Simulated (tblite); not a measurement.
**CH4GeS: polarizability calculation**

CH4GeS, SMILES C[S][GeH], computed with GFN1-xTB, R-SCC (tblite 0.8.0).

The geometry comes from this level: GFN2-xTB.

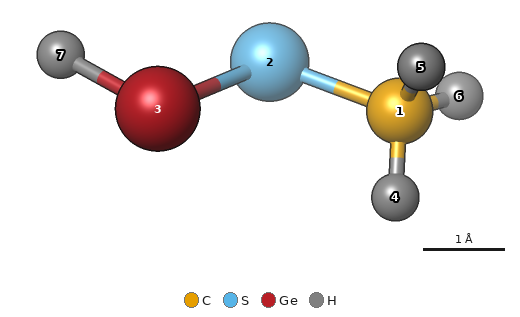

Fig. 1: The structure (ball-and-stick view, seen at a tilt; atoms are numbered from 1 in the order of the input). Sticks mark near contacts. Bond lengths as drawn: C–H 1.08 to 1.09 Å, C–S 1.83 Å, Ge–H 1.61 Å and Ge–S 2.21 Å.

### Key numbers

| quantity | value |
| --- | --- |
| outcome | converged |
| total energy | −9.630369 hartree |
| basis functions | 30 |
| largest force | 1.299 eV/Å |
| HOMO | −10.43 eV |
| LUMO | −7.85 eV |
| dipole moment | 1.80 D |
| hardware | 1 thread of Intel Xeon @ 2.70GHz, 189 GiB of memory available, shared host |
| peak memory | 0.068 GiB |

### Input (calc.py)
```python
"""GFN1-xTB finite-field polarizability"""
import json
import numpy as np
from tblite.interface import Calculator
from tblite.library import ffi
from tblite.interface import symbols_to_numbers

symbols = list(map(str, np.loadtxt("input.xyz", skiprows=2, usecols=0, dtype=str, ndmin=1)))
numbers = np.array(symbols_to_numbers(symbols))
positions = np.loadtxt("input.xyz", skiprows=2, usecols=(1, 2, 3), ndmin=2) / 0.52917721

def dipole(field):
    calc = Calculator("GFN1-xTB", numbers, positions, charge=0, uhf=0)
    calc.set("verbosity", 0)
    calc.set("accuracy", 0.01)
    calc.add("electric-field", ffi.new("double[3]", list(field)))
    return calc.singlepoint()

F = 0.001  # field step, atomic units
result = dipole([0.0, 0.0, 0.0])
alpha = np.array([(dipole(F * v).get('dipole') - dipole(-F * v).get('dipole')) / (2 * F) for v in np.eye(3)])
print(f"E = {result.get('energy'):.8f} Eh")
print("polarizability tensor (bohr^3)")
for row in alpha:
    print("".join(f"{v:12.4f}" for v in row))
w = np.linalg.eigvalsh((alpha + alpha.T) / 2)
print("principal values", np.round(w, 3), " isotropic %.3f" % w.mean())
out = {k: np.asarray(result.get(k)).tolist() for k in ("energy", "gradient", "charges", "dipole", "orbital-energies", "orbital-occupations")}
out.update(symbols=symbols, positions=(positions * 0.529177210903).tolist(), alpha=alpha.tolist())
json.dump(out, open("results.json", "w"))
```

### File input.xyz
```
7

C     -0.853370     0.705870    -0.246160
S      0.197470    -0.166710     0.979130
Ge     1.561940    -1.307690    -0.327270
H     -1.337000    -0.010110    -0.904390
H     -0.250490     1.403960    -0.819500
H     -1.604390     1.247490     0.318190
H      2.285840    -1.872810     1.000000
```

Run as:
```bash
python calc.py
```

### The program's output
```
E = -9.63036881 Eh
polarizability tensor (bohr^3)
     80.6741    -16.0049     -2.8319
    -16.0040     74.7684      2.1750
     -2.8319      2.1756     56.7058
principal values [56.364 61.45  94.334]  isotropic 70.716
```

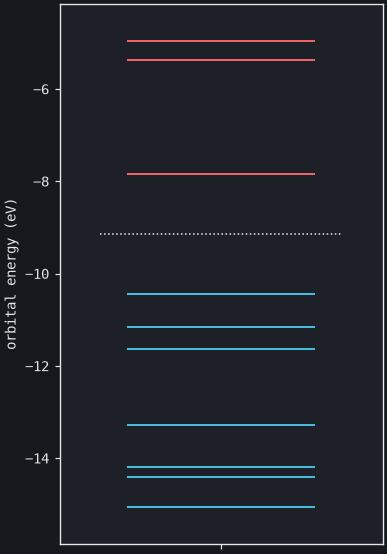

Fig. 2: Orbital energies near the frontier; the dotted line parts filled from empty levels, and levels within 0.02 eV of each other stand side by side. Highest filled −10.43 eV, lowest empty −7.85 eV, 2.58 eV apart.

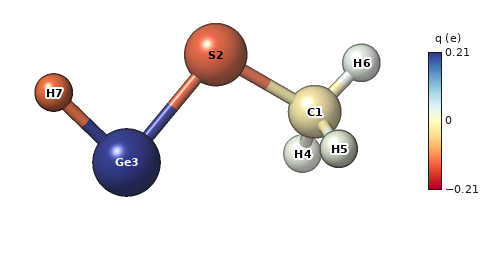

Fig. 3: Mulliken charges, as the colour of each atom (ball-and-stick view, seen at a tilt; atoms are numbered from 1 in the order of the input). By element: C −0.03, S −0.13, Ge +0.20 and H −0.12 to +0.03 e.

Timing: the tblite run behind this (7 atoms in its input) took 0.29 s on one thread of Intel Xeon at 2.7 GHz. The machine was shared, so the time is rough.
